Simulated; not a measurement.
## linear Co chain under tension and compression

Aim: how do moment and conductance of the linear Co chain follow its length?

Calculated with an electronic-structure code; DFT PBE, plane waves, PAW; relaxation of a chain's period, in the first sound run; inputs show where later runs differ.

## 1. The starting structure

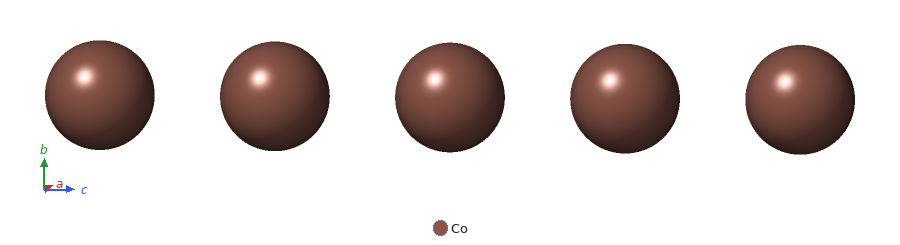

The cell as given, from the side, with the c axis across the page (cobalt brown). 1×1×4 cells are drawn. Some periodic images of atoms are drawn too.

The cell holds 1 atom: 1 Co. Its edges and angles: a = 7.500 Å, b = 7.500 Å, c = 2.344 Å, α = 90.0°, β = 90.0°, γ = 90.0°. Vacuum lies along a and b. The structure's axis is c.

## 2. Relaxation of atoms and period

Band widths follow the bond lengths, so the chain is relaxed first. The atoms and the third cell vector are free; the box across stays fixed as vacuum. Moments are seeded so that a magnetic state can form if it lies lower. A Fermi-Dirac smearing is set since the result may be a metal. The pressure printed is a third of the stress's trace over the whole box, vacuum included; only the stress along the axis is relaxed.

input.yaml reads:

```yaml
crystal:
  lattice:
    - [7.5, 0.0, 0.0]
    - [0.0, 7.5, 0.0]
    - [0.0, 0.0, 2.3436]
  atoms:
    - { symbol: Co, position: [0.5, 0.5, 0.0], spin: 2.0 }
magnetization:
  spin_polarized: true
kpoints:
  mp_grid: { grid: [1, 1, 35] }
scf:
  occupations: { method: fermi_dirac, width: 0.05 }
hamiltonian:
  xc: pbe
relax:
  cell: { fix: [a, b, alpha, beta, gamma] }
  max_steps: 60
```

Started as:

```sh
dft run input.yaml --threads 4 --pin off --max-ram 8192MiB --backend cpu --events-out ev --progress --plain --runs-dir out
```

Numbers of over 12 decimals in the logs are rounded to 6 here.

The program printed:

```text
Engine: dft, aarch64-unknown-linux-gnu
Pseudopotentials: kind: paw
Pseudopotential: Co, paw, valence charge 17, recommended cutoff 420 eV (normal), Co.paw
Functional definition: PBE
  parameter kappa = 0.804
  parameter beta = 0.066725
  exchange = pbe_x(kappa = kappa, mu = beta*pi^2/3)
  correlation = pbe_c(beta = beta)
Crystal: 1 atoms, lattice volume = 131.827 Å³
Basis set: ecut = 420 eV, 2551 PW (Γ), exchange–correlation on 108×108×32 points (8 copies of the dense FFT grid, shifted against one another)
Bands: 14, of which v1, the nominal top of the filled ones, is band 9 counted from 1 (8 counted from 0)
Symmetry: 16 space group operations
Space group: P4/mmm (ITA 123), of the structure as read, at distance tolerance 5.1e-5 Å
Magnetic group: BNS 123.339 (UNI 999), of the structure as read, at distance tolerance 5.1e-5 Å
k-points: 18 of 35
Non-local potential: Co, projectors of the file, l = 0: 3, l = 1: 2, l = 2: 3, l = 3: 1
PAW form: soft (Blöchl's): semilocal exchange-correlation on the pseudo side does not see the compensation charge
PAW one-centre angular grid: Co, 590 points (default); XC on 64 Gauss nodes
Initial density: superposition of atomic densities (neutral atoms: chi_scale 0, normalization atom)
Starting moments: Σ|m| = 2 μB on 1 of 1 site
Initial wavefunctions: pseudopotential atomic-orbital guess
Functional: x = pbe(κ = 0.804, μ = 0.219515), c = pbe(β = 0.066725)
SCF iter   1: F=—  HF=-5121.957083 eV  |F-HF|=—  |Δ(HF+E_count)|=         —  Δρ=3.24e-2 (↑3.24e-2 ↓8.72e-3)  dr2=1.32e0  dr2_m=3.87e-1  M=2.321 μB ∫|m|=2.327 μB  β_m=0.30  ethr=3.10e-3  ⟨swp⟩=5.2  Hψ=2929  notcnv=0
Mixer restart at iter 1: flushing history
preconditioner: auto → LDOS  [metal: Δε(μ)=0.033 eV  Ē_g=6.197 eV  σ=0.050 eV  W_gap=0.16  n_scr=20 (ndim 8)  ℏωp=9.7 eV  f_vac=0.695  D(μ)=4.23/eV (n_scr^D=24)]
spin=Collinear: LDOS preconditioning applied to the charge; magnetization (m = ρ↑ − ρ↓) channel mixes plain (no charge-response kernel on spin).
SCF iter   2: F=—  HF=-5122.360995 eV  |F-HF|=—  |Δ(HF+E_count)|=   4.04e-1  Δρ=1.81e-2 (↑1.81e-2 ↓9.92e-3)  dr2=3.67e-1  dr2_m=2.10e-1  M=2.332 μB ∫|m|=2.344 μB  β_m=0.52  ethr=3.10e-3  ⟨swp⟩=2.4  Hψ=1142  notcnv=0  defer=7
SCF iter   3: F=—  HF=-5122.819580 eV  |F-HF|=—  |Δ(HF+E_count)|=   4.59e-1  Δρ=3.49e-3 (↑3.49e-3 ↓2.59e-3)  dr2=1.77e-2  dr2_m=8.53e-3  M=2.313 μB ∫|m|=2.341 μB  β_m=0.60  ethr=2.16e-3  ⟨swp⟩=3.0  Hψ=941  notcnv=0  defer=7
SCF iter   4: F=—  HF=-5123.197334 eV  |F-HF|=—  |Δ(HF+E_count)|=         —  Δρ=2.05e-2 (↑1.70e-3 ↓2.05e-2)  dr2=8.03e-2  dr2_m=1.29e-1  M=2.313 μB ∫|m|=2.337 μB  β_m=1.00  ethr=1.04e-4  ⟨swp⟩=2.5  Hψ=1084  notcnv=0  defer=7
Mixer restart at iter 4: flushing history
SCF iter   5: F=—  HF=-5122.993379 eV  |F-HF|=—  |Δ(HF+E_count)|=   2.04e-1  Δρ=1.18e-3 (↑8.79e-4 ↓1.18e-3)  dr2=4.09e-4  dr2_m=1.15e-3  M=2.308 μB ∫|m|=2.330 μB  β_m=0.60  ethr=2.94e-4  ⟨swp⟩=2.5  Hψ=1029  notcnv=0  defer=7
SCF iter   6: F=—  HF=-5122.994340 eV  |F-HF|=—  |Δ(HF+E_count)|=   9.61e-4  Δρ=6.57e-4 (↑6.57e-4 ↓4.28e-4)  dr2=1.35e-4  dr2_m=3.03e-4  M=2.309 μB ∫|m|=2.330 μB  β_m=0.80  ethr=2.41e-6  ⟨swp⟩=2.1  Hψ=1229  notcnv=0  defer=8
SCF iter   7: F=—  HF=-5122.994691 eV  |F-HF|=—  |Δ(HF+E_count)|=   3.51e-4  Δρ=4.65e-4 (↑2.32e-4 ↓4.65e-4)  dr2=3.06e-4  dr2_m=1.91e-5  M=2.308 μB ∫|m|=2.328 μB  β_m=0.66  ethr=7.93e-7  ⟨swp⟩=2.0  Hψ=982  notcnv=0  defer=8
SCF iter   8: F=—  HF=-5122.994620 eV  |F-HF|=—  |Δ(HF+E_count)|=   7.15e-5  Δρ=3.64e-5 (↑3.64e-5 ↓3.24e-5)  dr2=8.31e-7  dr2_m=9.31e-7  M=2.308 μB ∫|m|=2.329 μB  β_m=0.83  ethr=7.93e-7  ⟨swp⟩=2.4  Hψ=940  notcnv=0  defer=8
SCF iter   9: F=—  HF=-5122.994622 eV  |F-HF|=—  |Δ(HF+E_count)|=   1.88e-6  Δρ=3.75e-6 (↑3.61e-6 ↓3.75e-6)  dr2=1.46e-8  dr2_m=6.66e-9  M=2.309 μB ∫|m|=2.329 μB  β_m=0.79  ethr=4.89e-9  ⟨swp⟩=2.0  Hψ=925  notcnv=0  defer=8
SCF iter  10: F=-5122.994622 eV  HF=-5122.994622 eV  |F-HF|=3.35e-9  |Δ(HF+E_count)|=   2.28e-8  Δρ=2.79e-6 (↑9.44e-7 ↓2.79e-6)  dr2=5.69e-9  dr2_m=2.13e-9  M=2.309 μB ∫|m|=2.329 μB  ethr=8.59e-11  ⟨swp⟩=1.9  Hψ=1578  notcnv=0
SCF 1 converged in 10 iterations: F = -5122.994622 eV  dr2 = 5.69e-9
  greatest PAW one-centre occupation: 1.003 electrons in one spin orbital (limit 2), on the Co atom at site 0 (counted from 0), in its partial waves of l = 1
relax step   1: F+E_penalty+E_count = -5122.99462154 eV  Δ(F+E_penalty+E_count) = +0.000e0 eV  max|allowed force component| = 0.000e0 eV/Å  Δτ_max = 0.0000 Å  P = -0.761 GPa  Ω = 131.827 Å³  fix = [a, b, alpha, beta, gamma]  reactions: a -0.154, b -0.154 GPa  (10 SCF iters, dr2 threshold 1.00e-7 eV, accepted)
Crystal: 1 atoms, lattice volume = 129.398 Å³
Basis set: ecut = 420 eV, 2527 PW (Γ), exchange–correlation on 108×108×32 points (8 copies of the dense FFT grid, shifted against one another)
Initial density: handed on by an earlier stage of this run
Starting moments: Σ|m| = 2 μB on 1 of 1 site; this step starts from the density that it was given
Initial wavefunctions: those handed on with the density
iter 1 solved again at ethr=4.39e-6 eV; its pass at ethr=3.10e-3 eV (dr2=7.46e-4 eV) is discarded
SCF iter   1: F=—  HF=-5123.019897 eV  |F-HF|=—  |Δ(HF+E_count)|=         —  Δρ=7.72e-4 (↑4.27e-4 ↓7.72e-4)  dr2=9.13e-4  dr2_m=1.10e-4  M=2.307 μB ∫|m|=2.326 μB  β_m=0.65  ethr=4.39e-6  ⟨swp⟩=2.2  Hψ=3415  notcnv=0
preconditioner: auto → Resta (q_TF=auto, 1.945 Å⁻¹)  ε∞=3.5  [insulator: Δε(μ)=0.138 eV  Ē_g=6.191 eV  σ=0.050 eV  W_gap=0.59  n_scr=20 (ndim 8)  ℏωp=9.8 eV  f_vac=0.718  D(μ)=1.08/eV (n_scr^D=8)  ε∞_Penn≈3.5  vacuum switching on, ρ_ref=2.8e-3 e/Å³]
spin=Collinear: Resta preconditioning applied to the charge; magnetization (m = ρ↑ − ρ↓) channel mixes plain (no charge-response kernel on spin).
SCF iter   2: F=—  HF=-5123.019701 eV  |F-HF|=—  |Δ(HF+E_count)|=   1.95e-4  Δρ=6.20e-4 (↑6.20e-4 ↓5.15e-4)  dr2=9.63e-4  dr2_m=1.33e-5  M=2.305 μB ∫|m|=2.324 μB  β_m=0.36  ethr=4.39e-6  ⟨swp⟩=2.0  Hψ=994  notcnv=0
SCF iter   3: F=—  HF=-5123.019792 eV  |F-HF|=—  |Δ(HF+E_count)|=   9.06e-5  Δρ=1.95e-4 (↑1.54e-4 ↓1.95e-4)  dr2=1.25e-4  dr2_m=1.18e-5  M=2.305 μB ∫|m|=2.324 μB  β_m=0.64  ethr=4.39e-6  ⟨swp⟩=2.0  Hψ=704  notcnv=0
SCF iter   4: F=—  HF=-5123.020188 eV  |F-HF|=—  |Δ(HF+E_count)|=   3.96e-4  Δρ=2.13e-4 (↑2.80e-5 ↓2.13e-4)  dr2=6.21e-5  dr2_m=1.54e-5  M=2.302 μB ∫|m|=2.321 μB  β_m=0.54  ethr=7.36e-7  ⟨swp⟩=2.0  Hψ=834  notcnv=0
[...]
SCF iter   4: F=—  HF=-5123.038642 eV  |F-HF|=—  |Δ(HF+E_count)|=   2.42e-4  Δρ=3.19e-4 (↑1.16e-4 ↓3.19e-4)  dr2=1.07e-4  dr2_m=2.21e-5  M=2.229 μB ∫|m|=2.255 μB  β_m=0.78  ethr=1.04e-6  ⟨swp⟩=2.0  Hψ=976  notcnv=0
SCF iter   5: F=—  HF=-5123.038628 eV  |F-HF|=—  |Δ(HF+E_count)|=   1.44e-5  Δρ=3.70e-5 (↑1.83e-5 ↓3.70e-5)  dr2=7.56e-7  dr2_m=6.82e-7  M=2.230 μB ∫|m|=2.255 μB  β_m=0.87  ethr=6.32e-7  ⟨swp⟩=2.0  Hψ=835  notcnv=0
SCF iter   6: F=—  HF=-5123.038631 eV  |F-HF|=—  |Δ(HF+E_count)|=   3.53e-6  Δρ=5.31e-6 (↑5.31e-6 ↓5.19e-6)  dr2=4.22e-8  dr2_m=8.57e-9  M=2.229 μB ∫|m|=2.255 μB  β_m=0.94  ethr=4.45e-9  ⟨swp⟩=2.0  Hψ=1007  notcnv=0
SCF iter   7: F=-5123.038631 eV  HF=-5123.038631 eV  |F-HF|=1.94e-9  |Δ(HF+E_count)|=   4.04e-8  Δρ=2.54e-6 (↑1.39e-6 ↓2.54e-6)  dr2=6.58e-9  dr2_m=1.71e-9  M=2.229 μB ∫|m|=2.255 μB  ethr=2.48e-10  ⟨swp⟩=2.5  Hψ=1688  notcnv=0
SCF 3 converged in 7 iterations: F = -5123.038631 eV  dr2 = 6.58e-9
relax step   3: F+E_penalty+E_count = -5123.03863107 eV  Δ(F+E_penalty+E_count) = -1.832e-2 eV  max|allowed force component| = 0.000e0 eV/Å  Δτ_max = 0.0000 Å  P = +0.038 GPa  Ω = 123.994 Å³  energy of the carried Pulay correction = +7.926e-4 eV  fix = [a, b, alpha, beta, gamma]  reactions: a -0.153, b -0.153 GPa  (7 SCF iters, dr2 threshold 1.00e-7 eV, accepted)
[...]
relax step   4: F+E_penalty+E_count = -5123.03987045 eV  Δ(F+E_penalty+E_count) = -1.239e-3 eV  max|allowed force component| = 0.000e0 eV/Å  Δτ_max = 0.0000 Å  P = -0.124 GPa  Ω = 125.267 Å³  energy of the carried Pulay correction = +6.605e-4 eV  fix = [a, b, alpha, beta, gamma]  reactions: a -0.153, b -0.153 GPa  (9 SCF iters, dr2 threshold 1.00e-7 eV, accepted)
[...]
relax step   5: F+E_penalty+E_count = -5123.03992483 eV  Δ(F+E_penalty+E_count) = -5.438e-5 eV  max|allowed force component| = 0.000e0 eV/Å  Δτ_max = 0.0000 Å  P = -0.103 GPa  Ω = 125.095 Å³  energy of the carried Pulay correction = +6.782e-4 eV  fix = [a, b, alpha, beta, gamma]  reactions: a -0.153, b -0.153 GPa  (8 SCF iters, dr2 threshold 1.07e-8 eV, accepted)
Basis set: ecut = 420 eV, 2463 PW (Γ), exchange–correlation on 108×108×30 points (8 copies of the dense FFT grid, shifted against one another)
Initial wavefunctions: pseudopotential atomic-orbital guess (no wavefunctions were taken with the density)
iter 1 solved again at ethr=1.92e-7 eV; its pass at ethr=3.10e-3 eV (dr2=3.26e-5 eV) is discarded
SCF iter   1: F=—  HF=-5123.039273 eV  |F-HF|=—  |Δ(HF+E_count)|=         —  Δρ=5.70e-5 (↑4.62e-5 ↓5.70e-5)  dr2=1.39e-6  dr2_m=2.36e-7  M=2.246 μB ∫|m|=2.270 μB  β_m=0.65  ethr=1.92e-7  ⟨swp⟩=3.1  Hψ=4335  notcnv=0
preconditioner: auto → Resta (q_TF=auto, 1.956 Å⁻¹)  ε∞=3.4  [insulator: Δε(μ)=0.140 eV  Ē_g=6.382 eV  σ=0.050 eV  W_gap=0.52  n_scr=20 (ndim 8)  ℏωp=10.0 eV  f_vac=0.721  D(μ)=1.17/eV (n_scr^D=8)  ε∞_Penn≈3.4  vacuum switching on, ρ_ref=3.0e-3 e/Å³]
spin=Collinear: Resta preconditioning applied to the charge; magnetization (m = ρ↑ − ρ↓) channel mixes plain (no charge-response kernel on spin).
SCF iter   2: F=—  HF=-5123.039272 eV  |F-HF|=—  |Δ(HF+E_count)|=   1.24e-6  Δρ=1.98e-5 (↑1.41e-5 ↓1.98e-5)  dr2=2.96e-7  dr2_m=2.49e-8  M=2.246 μB ∫|m|=2.270 μB  β_m=0.63  ethr=8.16e-9  ⟨swp⟩=2.8  Hψ=837  notcnv=0
SCF iter   3: F=—  HF=-5123.039272 eV  |F-HF|=—  |Δ(HF+E_count)|=   3.61e-8  Δρ=1.32e-5 (↑1.22e-5 ↓1.32e-5)  dr2=3.62e-7  dr2_m=9.02e-10  M=2.246 μB ∫|m|=2.270 μB  β_m=0.49  ethr=1.74e-9  ⟨swp⟩=2.3  Hψ=743  notcnv=0
SCF iter   4: F=—  HF=-5123.039272 eV  |F-HF|=—  |Δ(HF+E_count)|=   3.69e-8  Δρ=4.45e-6 (↑7.72e-7 ↓4.45e-6)  dr2=1.47e-8  dr2_m=6.58e-9  M=2.246 μB ∫|m|=2.270 μB  β_m=0.75  ethr=1.74e-9  ⟨swp⟩=2.3  Hψ=755  notcnv=0
SCF iter   5: F=—  HF=-5123.039272 eV  |F-HF|=—  |Δ(HF+E_count)|=   5.11e-8  Δρ=2.62e-6 (↑2.62e-6 ↓1.61e-6)  dr2=1.06e-8  dr2_m=5.61e-10  M=2.246 μB ∫|m|=2.269 μB  β_m=0.87  ethr=8.65e-11  ⟨swp⟩=2.0  Hψ=825  notcnv=0
SCF iter   6: F=—  HF=-5123.039272 eV  |F-HF|=—  |Δ(HF+E_count)|=  3.72e-10  Δρ=7.49e-7 (↑7.49e-7 ↓2.87e-7)  dr2=3.86e-10  dr2_m=1.53e-10  M=2.246 μB ∫|m|=2.269 μB  β_m=0.94  ethr=6.21e-11  ⟨swp⟩=2.0  Hψ=659  notcnv=0
SCF iter   7: F=—  HF=-5123.039272 eV  |F-HF|=—  |Δ(HF+E_count)|=   6.39e-9  Δρ=1.89e-7 (↑9.77e-8 ↓1.89e-7)  dr2=2.40e-11  dr2_m=2.13e-11  M=2.246 μB ∫|m|=2.269 μB  β_m=0.97  ethr=2.27e-12  ⟨swp⟩=2.0  Hψ=812  notcnv=0
SCF iter   8: F=—  HF=-5123.039272 eV  |F-HF|=—  |Δ(HF+E_count)|=  1.55e-10  Δρ=6.57e-8 (↑2.08e-8 ↓6.57e-8)  dr2=4.70e-12  dr2_m=1.75e-12  M=2.246 μB ∫|m|=2.269 μB  β_m=0.98  ethr=1.00e-12  ⟨swp⟩=2.0  Hψ=638  notcnv=0
SCF iter   9: F=-5123.039272 eV  HF=-5123.039272 eV  |F-HF|=2.73e-12  |Δ(HF+E_count)|=  1.64e-11  Δρ=4.95e-8 (↑1.21e-8 ↓4.95e-8)  dr2=3.16e-12  dr2_m=5.82e-13  M=2.246 μB ∫|m|=2.269 μB  ethr=1.00e-12  ⟨swp⟩=4.1  Hψ=1913  notcnv=0
SCF 6 converged in 9 iterations: F = -5123.039272 eV  dr2 = 3.16e-12
relax step   6: F+E_penalty+E_count = -5123.03927201 eV  Δ(F+E_penalty+E_count) = +6.528e-4 eV  max|allowed force component| = 0.000e0 eV/Å  Δτ_max = 0.0000 Å  P = -0.103 GPa  Ω = 125.095 Å³  fix = [a, b, alpha, beta, gamma]  reactions: a -0.153, b -0.153 GPa  stress off target by 3.32e-3 GPa on what of the cell is left free  SCF on the basis re-selected at this cell (its energy is not comparable with the rows above)  (9 SCF iters)
basis re-selected at this cell: Δ(F+E_penalty+E_count) = +6.528e-4 eV, ΔP = +0.000 GPa vs the last step (what re-selecting the basis moved, of the pressure what is left beyond the Pulay correction that the steps carried, after the strain that the cell walked since its last selection, with what the two solves' SCF thresholds leave and, on support functions, any second-order correction that the steps lacked; it is no measure of the basis error at this ecutwfc). The dense FFT grid was sized anew with the basis: this SCF ran on 54×54×15 points, the steps before it on 54×54×16, so part of this shift can come from that change (see relax.cell in the input reference). [rest of the remark cut]
SCF converged after 9 iterations
Magnetization: 2.2457 μB (9.6228 up, 7.3772 down)
Absolute magnetization: 2.2694 μB (∫|ρ↑−ρ↓|, with the PAW one-centre terms)
Spin contamination: 0.0126 ħ² per cell (⟨S²⟩ above its minimum at these occupations)
Per-site moments (μB) at R_I (Å): [(2.062752, 0.917367)]
Free energy (F): -5123.039272 eV
Harris-Foulkes:  -5123.039272 eV  (|F-HF|=2.73e-12)
Internal energy: -5123.029349 eV  (E = F + TS)
E sigma→0 (E₀):  -5123.034311 eV
Entropy (-TS):   -0.009923 eV (-9.923 meV/atom)
Fermi energy:    -2.358062 eV
--- Per-component energies (eV) ---
  E_band       = -593.996405
  E_kinetic    = 450.531634
  E_local      = -7124.904633  (includes V_loc(G=0)·N_el)
  E_nonlocal   = 464.940795
  E_hartree    = 3158.656277
  E_xc         = -154.341065
  E_vxc        = -198.677172  (∫ρ·V_xc dr)
  E_paw        = -1523.393280  (= ΣΔE_a)
  E_vpaw       = -503.199484  (= ΣTr[D̂ρ^β])
  E_aug_tail   = 0.000082  (compensation charges beyond the density's cutoff)
  E_ewald      = -394.519160
  E_smearing   = -0.009923  (= −TS)
  E_closure    = -0.000000  (closes the sum)
  Σ components = -5123.039272   (vs F -5123.039272, Δ=0.00e0)
--- Forces (eV/Å), atoms counted from 1 ---
  atom   1  Co     0.00000000     0.00000000     0.00000000
  max |Σ_I F_I| component: 4.04e-28 eV/Å
--- Stress (GPa, compression-positive) ---
       -0.152681       0.000000       0.000000
        0.000000      -0.152681       0.000000
        0.000000       0.000000      -0.003323
  P = ⅓ Tr σ = -0.1029 GPa (-1.029 kbar)
--- Relaxed structure (5 steps of the walk, 5 accepted, 1 SCFs on fresh bases) ---
  F+E_penalty+E_count = -5123.03927201 eV   max|allowed force component| = 0.000e0 eV/Å   (the final SCF, on the basis selected at the relaxed cell)
  cell:  # Å, volume = 125.0955 Å³
    - [7.5, 0.0, 0.0]
    - [0.0, 7.5, 0.0]
    - [0.0, 0.0, 2.223919]
  atoms:
    - { symbol: Co, position: [0.5, 0.5, 0.0] }
```

The job ended after 7.2 s (4 threads of Arm Neoverse V1, shared host; peak memory 0.4 GiB).

Step by step:

```
step  energy less that of the first step (eV)  largest force component (eV/Å)  pressure (GPa)  volume (Å³)
   1                                   0.0000                          0.0000           -0.76       131.83
   2                                  -0.0257                          0.0000           -0.56       129.40
   3                                  -0.0440                          0.0000            0.04       123.99
   4                                  -0.0452                          0.0000           -0.12       125.27
   5                                  -0.0453                          0.0000           -0.10       125.10
  6*                                  -0.0446                          0.0000           -0.10       125.10
```

Relaxation steps marked * repeat the geometry before them on a plane-wave basis chosen anew for their cell, so energy and pressure can jump there.

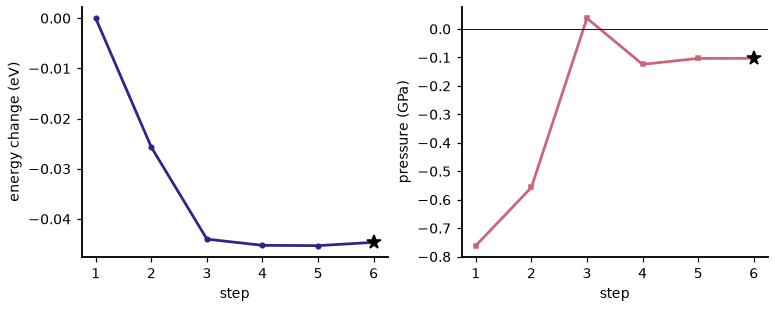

Energy and pressure along the relaxation. Stars mark steps on a basis chosen anew.

```
cell as run  before  after  change
      c (Å)   2.344  2.224  -5.1 %
```

Final coordinates:

```xyz
1
Lattice="7.5000 0.0000 0.0000 0.0000 7.5000 0.0000 0.0000 0.0000 2.2239" Properties=species:S:1:pos:R:3
Co    3.7500    3.7500    0.0000
```

Numbers from this step:

```yaml
energy_at_zero_smearing: -5123.0343 eV
total_moment: 2.246 μB
absolute_moment: 2.269 μB
cell_length_along_the_wire: 2.224 Å
```

Site moment by atom:

```
atom  site moment (μB)
 Co1              2.06
```

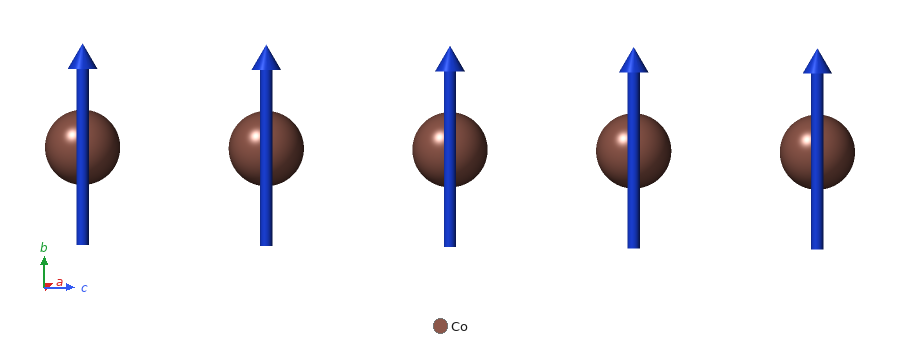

Site moment as arrows, the longest 2.06 μB. Up and down stand for the sign. Arrows give size and sign along the axis of quantisation, drawn up and down the page. 1×1×4 cells are drawn. Some periodic images of atoms are drawn too.

The cell's length comes to 2.224 Å with an absolute moment of 2.27 μB a cell.

(Part 1 of 3 ends here.)

[Logs are printed without paths, hosts, clocks, repeated set-up lines and the standing remarks that a program may print on its own settings, such as how far it seeks lower states.]

[Hosts, paths, dates, database ids (printed as entryN), source tags and the programs' standing remarks are cut or masked in the printed files.]
